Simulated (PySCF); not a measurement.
**GaMe2(PH2) (C₂H₈GaP): what the electrons do**

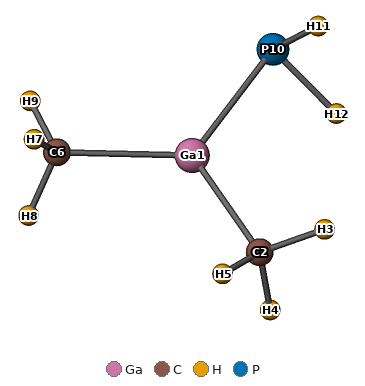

The molecule, with its atoms numbered as below. No frequency check shows the geometry to be a minimum.

Cartesian coordinates (Å):

```
Ga1     -0.3121    0.0064   -0.0055
C2      -1.1421   -1.8808    0.0094
H3      -0.5001   -2.6050    0.5222
H4      -1.2922   -2.2427   -1.0135
H5      -2.1163   -1.8757    0.5050
C6      -1.5406    1.6511    0.0041
H7      -2.1204    1.7009    0.9311
H8      -2.2550    1.6149   -0.8238
H9      -0.9648    2.5777   -0.0839
P10      2.0507    0.2308   -0.0210
H11      2.1119   -0.5191    1.1592
H12      2.1481   -0.9333   -0.7910
```

## 1. Bonding charge

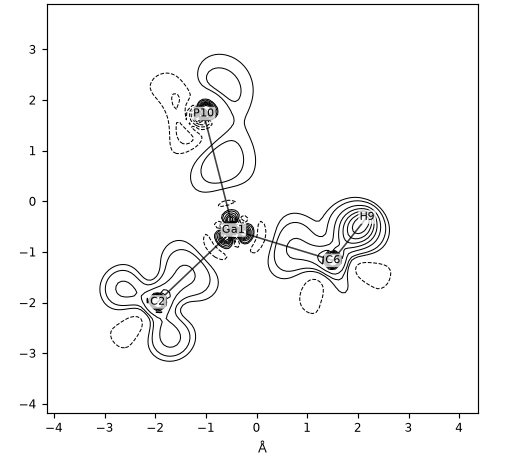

Deformation density (molecule less spherical, spin-averaged free atoms) in the plane of Ga1, C2, C6, H9 and P10; contours at ±0.05 to ±0.8 e/Å³; solid lines: gain, dashed lines: loss.

Method: BLYP/def2-SVP; geometry: GFN2-xTB; program: PySCF.

Describe the bonding that the map shows.

Answer. C6–H9: +0.61 e/Å³ at the bond critical point (bond length 1.09 Å, Mayer order 1.0). Ga1–C6: +0.14 e/Å³ at the bond critical point (bond length 2.05 Å, Mayer order 0.9). Ga1–C2: +0.14 e/Å³ at the bond critical point (bond length 2.06 Å, Mayer order 0.9). Ga1–P10: +0.13 e/Å³ at the bond critical point (bond length 2.37 Å, Mayer order 0.9). In all, 2.3 electrons gather in the regions of gain relative to the promolecule. A small or negative value marks a very polar bond, one between electron-rich atoms, whose free-atom densities already overlap strongly, a long bond to a heavier atom, or a closed-shell contact such as a hydrogen bond.

Where do the Hirshfeld charges lie?

Answer. The highest Hirshfeld charge is on Ga1 (+0.39 e), the lowest on C2 (−0.21 e).

## 2. Local ionisation energy

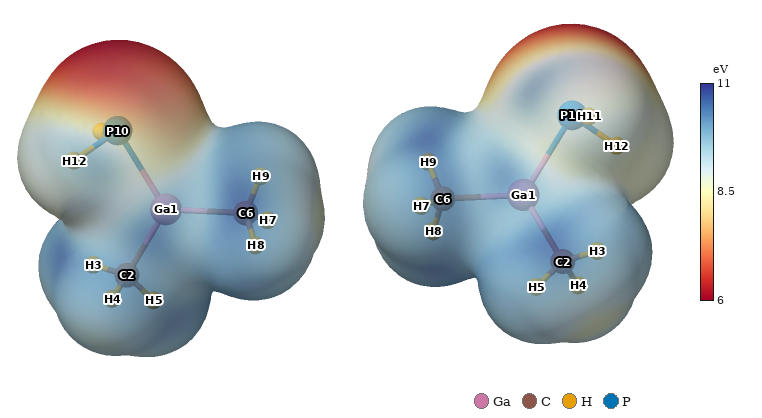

Average local ionisation energy on the surface of electron density 0.001 a.u. (back view left, front view right).

Locate the minima of the map.

Answer. The lowest value is 6.1 eV, 2.3 Å from P10. Further minima include 8.3 eV, near H11 (1.70 Å) and H12 (1.84 Å), over P10 (2.4 Å); 8.4 eV, near H3 (1.77 Å), H5 (1.85 Å), C2 (1.95 Å) and H4 (1.96 Å); 9.6 eV, 1.9 Å from H8. For comparison, the highest occupied orbital lies at −5.5 eV.

## 3. Excited states

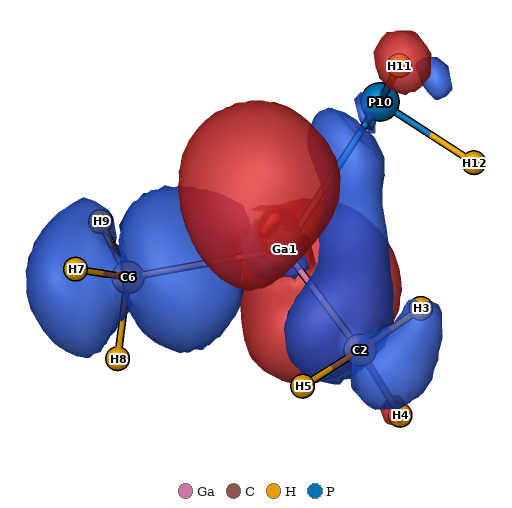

Unrelaxed difference density of S₂ less the ground state (TDA singlet states), ±0.02 e/Å³; red: gain, blue: loss.

Computed with PySCF, PBE/aug-cc-pVDZ, geometry: GFN2-xTB.

How does the charge move on excitation?

Answer. 0.76 e is displaced in all, of which about 0.5 e passes between atoms: C6 (0.31 e) and C2 (0.08 e) lose electrons and Ga1 (0.40 e) gains them. The state: 4.47 eV (278 nm), f = 0.000 (very weak); the leading pair carries 100 %; hole on C6 (36 %), Ga1 (23 %) and C2 (13 %), electron on Ga1 (63 %), P10 (12 %) and C2 and C6 (5 % each); their centroids lie 0.8 Å apart.

Run times: of two timed runs behind this (inputs of 12 atoms), the shorter needed 55 s of wall time and the longer 9.1 min, on one thread of Intel Xeon at 2.5 GHz (Skylake/Cascade Lake). The hosts were shared, so the times are rough.
